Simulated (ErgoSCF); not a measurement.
# SbH2 (SMILES [SbH2]): UB3LYP/STO-3G

Aim: the vertical ionisation energy of SbH2 at UB3LYP/STO-3G, from 2 runs. 

The results are computed with ErgoSCF 3.8.

1 further run of the same task is left out (it didn't finish).

## (1) The structure to begin with

SbH2 has 3 atoms, charge 0, and is taken as a doublet. As SMILES, `[SbH2]`. Geometry: relaxed at PBE0-D4/def2-TZVP.

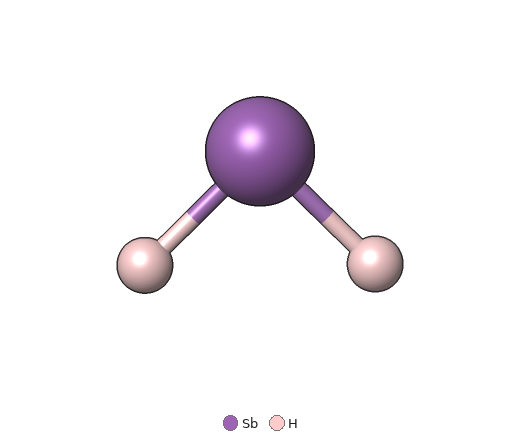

Viewed from a chosen angle; antimony purple, hydrogen pink.

## (2) The energy at UB3LYP/STO-3G

ergo.in reads:

```
set_nthreads(1)
molecule_inline
Sb 1.24684130 -0.65441216 0.59658654
H  0.08825021 2.35119724 0.30840330
H  -1.35550055 -1.81923934 -0.92993423
EOF
spin_polarization = 1
scf.output_mulliken_pop = 1
basis = "STO-3G"
tmpdir = "."
scf.use_diagonalization = 1
scf.max_number_of_iterations = 80
XC.type = "LMG"
run "B3LYP-G"
```

The basis set STO-3G is read from a file made from the Basis Set Exchange's data (not shown).

Launch:

```bash
$ ergo < ergo.in
```

Log, shortened:

```text
[...]
INDF Weighted mixed functional:
[...]
INSC Energy   1 =      -6521.81471536486
[...]
INDE E_LUMO =         -0.01635093238
[...]
INSC Energy  10 =      -6254.58501388478  ( diff     -0.000000000014552 )
[...]
RESC CONVERGED after  10 iterations.
RESC FINAL ENERGY:      -6254.58501388478
RESC FINAL <S2> =          0.75181008372
[...]
INSC SCF: dipole_moment_x [atomic units] =      -0.28555614
INSC SCF: dipole_moment_y [atomic units] =       0.13976951
INSC SCF: dipole_moment_z [atomic units] =      -0.13778475
[...]
```

Run time: 3.3 s. Hardware: 1 thread of Arm Neoverse V2, shared host; peak memory 0.26 GiB.

## (3) The singlet cation

ergo.in reads:

```
set_nthreads(1)
molecule_inline
Sb   1.24684130  -0.65441216   0.59658654
H    0.08825021   2.35119724   0.30840330
H   -1.35550055  -1.81923934  -0.92993423
EOF
XC.type = "LMG"
scf.force_unrestricted = 1
charge = 1
scf.output_mulliken_pop = 1
scf.max_number_of_iterations = 80
tmpdir = "."
scf.use_diagonalization = 1
basis = "STO-3G"
run "B3LYP-G"
```

The basis set STO-3G is read from a file made from the Basis Set Exchange's data (not shown).

Launch:

```bash
$ ergo ergo.in
```

Log, shortened:

```text
[...]
INDF Weighted mixed functional:
[...]
INSC Energy   1 =      -6439.04210715017
[...]
INDE E_LUMO =         -0.37684410373
[...]
INSC Energy   9 =      -6254.32783422685  ( diff      0.000000000024556 )
[...]
RESC CONVERGED after   9 iterations.
RESC FINAL ENERGY:      -6254.32783422685
RESC FINAL <S2> =          0.00000000000
[...]
INSC SCF: dipole_moment_x [atomic units] =       0.68129569
INSC SCF: dipole_moment_y [atomic units] =      -0.37760311
INSC SCF: dipole_moment_z [atomic units] =       0.32370127
[...]
```

Wall time 2.2 s (1 thread of Arm Neoverse V2, shared host); peak memory 0.26 GiB.

## (4) What came out

Level: UB3LYP/STO-3G.

| quantity | value |
| --- | --- |
| doublet SbH2: total energy | -6254.58501 Eh |
| doublet SbH2: dipole moment | 0.88 D |
| doublet SbH2: ⟨S²⟩ | 0.752 |
| singlet cation: total energy | -6254.32783 Eh |
| vertical ionisation energy (to the singlet cation) | 6.998 eV |

**Reading.** Removing an electron at fixed nuclei costs 7.00 eV (675 kJ/mol). Only the singlet of the ionised species was computed; a triplet could lie lower. In a minimal basis such a difference can be off by several eV, whatever the method. Mulliken charges (doublet SbH2) run from -0.11 on H2 to +0.23 on Sb1. Relativity is left out (doublet SbH2) although the molecule holds a heavy atom. Mulliken charges (singlet cation) run from -0.01 on H2 to +1.02 on Sb1; they depend strongly on the basis.
